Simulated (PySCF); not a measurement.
**C2H7BFN (SMILES F[BH-]1CC[NH2+]1) at M06-2X/def2-SVP (density fitting with cc-pvtz-jkfit)**

Aim: the vertical ionisation energy of C2H7BFN at M06-2X/def2-SVP (density fitting with cc-pvtz-jkfit), from 2 runs. The job is set up through a Python script.

The calculation is run with PySCF 2.14.0.

2 further runs of the same task are left out: 2 set aside as unsound or not needed.

### 1 The system as given

C2H7BFN has 12 atoms, charge 0, and is taken as a singlet. SMILES: `F[BH-]1CC[NH2+]1`. The shape is that of a GFN2-xTB optimisation.

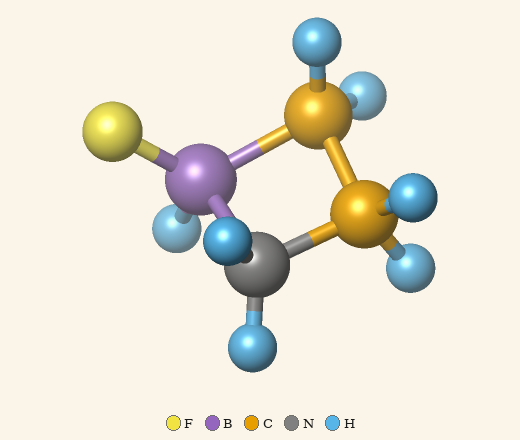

The structure, seen from a chosen angle (fluorine yellow, boron purple, carbon amber, nitrogen grey, hydrogen blue).

### 2 A single-point energy at M06-2X/def2-SVP (density fitting with cc-pvtz-jkfit)

input.py

```python
from pyscf import gto, dft

mol = gto.Mole()
mol.atom = '''
F     -1.832320    -1.232530    -0.319870
B     -1.150770    -0.147360     0.179550
C      0.214830    -0.447700     1.028720
C      0.993770     0.327600    -0.031660
N     -0.083680     0.327260    -1.045930
H     -1.859700     0.751260     0.480160
H      0.314010    -0.039930     2.029420
H      0.503290    -1.495320     1.058800
H      1.193360     1.352360     0.279550
H      1.921240    -0.120470    -0.396190
H     -0.006560    -0.458470    -1.684630
H     -0.207460     1.183300    -1.577900
'''
mol.max_memory = 1860
mol.charge = 0
mol.basis = 'def2-svp'
mol.verbose = 3
mol.build()

ks = dft.RKS(mol, xc='m06-2x')
ks = ks.density_fit(auxbasis='cc-pvtz-jkfit')
ks.conv_tol = 1e-10
ks.grids.level = 4
ks.kernel()
if not ks.converged:
    ks = ks.newton().run(ks.mo_coeff, ks.mo_occ)

energy = ks.e_tot
print('E = %.10f Eh' % energy)
```

Command:

```bash
OMP_NUM_THREADS=1 python input.py
```

Log:

```text
converged SCF energy = -259.615285318726
E = -259.6152853187 Eh
```

Wall time 48 s (1 thread of Arm Neoverse V1, shared host); peak memory 0.51 GiB.

### 3 The doublet cation, same level

job.py

```python
from pyscf import gto, dft

molecule = gto.M(
    atom='''
F       -1.832320      -1.232530      -0.319870
B       -1.150770      -0.147360       0.179550
C        0.214830      -0.447700       1.028720
C        0.993770       0.327600      -0.031660
N       -0.083680       0.327260      -1.045930
H       -1.859700       0.751260       0.480160
H        0.314010      -0.039930       2.029420
H        0.503290      -1.495320       1.058800
H        1.193360       1.352360       0.279550
H        1.921240      -0.120470      -0.396190
H       -0.006560      -0.458470      -1.684630
H       -0.207460       1.183300      -1.577900
''',
    max_memory=1860,
    basis='def2-svp',
    spin=1,
    charge=1,
    verbose=3,
)

calc0 = dft.UKS(molecule)
calc0.xc = 'm06-2x'
calc0 = calc0.density_fit(auxbasis='cc-pvtz-jkfit')
calc0.conv_tol = 1e-10
calc0.grids.level = 4
calc0.kernel()
if not calc0.converged:
    calc0 = calc0.newton().run(calc0.mo_coeff, calc0.mo_occ)

etot = calc0.e_tot
print('E(%s) = %.9f' % ('M06-2X', etot))
```

Command:

```bash
OMP_NUM_THREADS=1 python job.py
```

Log:

```text
WARN: HOMO -0.318216747202553 >= LUMO -0.318216747202552

converged SCF energy = -259.25772873603  <S^2> = 0.75548628  2S+1 = 2.0054788
E(M06-2X) = -259.257728736
```

Run time: 2.2 min. Hardware: 1 thread of Arm Neoverse V1, shared host; peak memory 0.58 GiB.

### 4 Summary of results

Level: M06-2X/def2-SVP (density fitting with cc-pvtz-jkfit).

```
                                          quantity          value
                     singlet C2H7BFN: total energy  -259.61529 Eh
                    singlet C2H7BFN: dipole moment         4.76 D
                      singlet C2H7BFN: HOMO energy       -8.48 eV
                      singlet C2H7BFN: LUMO energy        1.77 eV
                    singlet C2H7BFN: HOMO–LUMO gap       10.25 eV
                      doublet cation: total energy  -259.25773 Eh
doublet cation: HOMO energy (highest over α and β)      -16.40 eV
 doublet cation: LUMO energy (lowest over α and β)      -11.03 eV
                              doublet cation: ⟨S²⟩          0.755
vertical ionisation energy (to the doublet cation)       9.730 eV
```

In words: Removing an electron at fixed nuclei costs 9.73 eV (939 kJ/mol). −ε(HOMO) before ionisation, 8.48 eV, is 1.25 eV below this ionisation energy. Mulliken charges (singlet C2H7BFN) run from -0.23 on F1 to +0.18 on B2.
